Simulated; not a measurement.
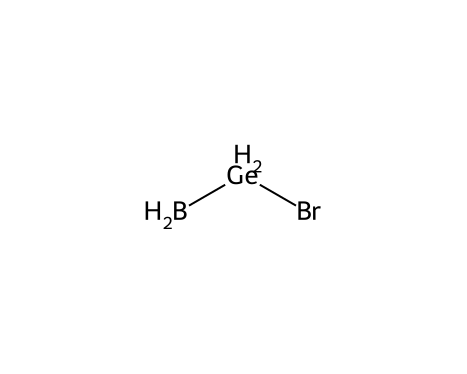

Simulated data, not a measurement (program: the program).

A structural formula.

> Give its SMILES.

[BH2][GeH2][Br]

> Give the formula, hydrogens included.

BBrGeH4.

> An optimisation with PBE-D4/def2-SVP gave a structure of which point group?

Cs.

The run behind this (7 atoms in its input) took 7.5 s of wall time on 2 threads of Arm Neoverse V1. The host was shared, so the time is rough. The program was a development build.
